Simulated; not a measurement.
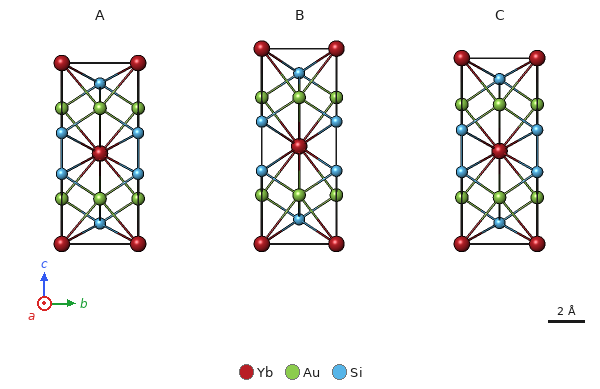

3 geometries from one relaxation of solid YbSi2Au2 (a generated structure, set up in I4/mmm) (coarse preliminary run), in shuffled order. The picture is a ball-and-stick view of the conventional cell (2 times the calculation's cell), seen along the a axis. Lengths and directions refer to the drawn axes.

Level of theory: DFT PBEsol, scalar-relativistic, plane waves, PAW. Set-up: plane-wave cutoff 420 eV; k-point mesh 6 × 6 × 6; occupations gaussian; smearing width 0.1 eV; no spin polarisation; cell and atoms relaxed; force threshold 0.05 eV/Å; at most 80 steps.

> Put them in the order of the run, from the start to the converged end.

B, C, A. They are steps 0, 1, 5, at +0.690 eV per cell of the calculation, +33.0 meV per cell of the calculation relative to the last. The largest moves relative to the cell, 0.13 Å, are those of Si atoms. Au and Yb stay in place. The volume changes by −3.1 %, with a = b 4.145 → 4.240 Å (+2.3 %), c 10.856 → 10.055 Å (−7.4 %). Among the contacts that change: Si–Si 2.736 → 2.272 Å, Au–Yb 3.415 → 3.288 Å, Au–Si 2.471 → 2.528 Å, Si–Yb 3.235 → 3.206 Å. The space group stays I4/mmm (No. 139). After 3 accepted moves (5 points after the start) the energy has fallen by 0.690 eV per cell of the calculation. The largest force component goes from 2.3 to 0.0036 eV/Å. The pressure goes from 1.18 to 0.06 GPa. The line search rejected the trial step at point 2 of the run. At 1 point the geometry stayed and the basis and grid were re-selected for the new cell (energy shift of 0.5 meV per cell of the calculation at most each time). The run took 9.8 s on 8 threads of Arm Neoverse V1, on a shared host, peak memory 0.6 GiB.

Limits of the set-up: 4f states are treated without a Hubbard U.
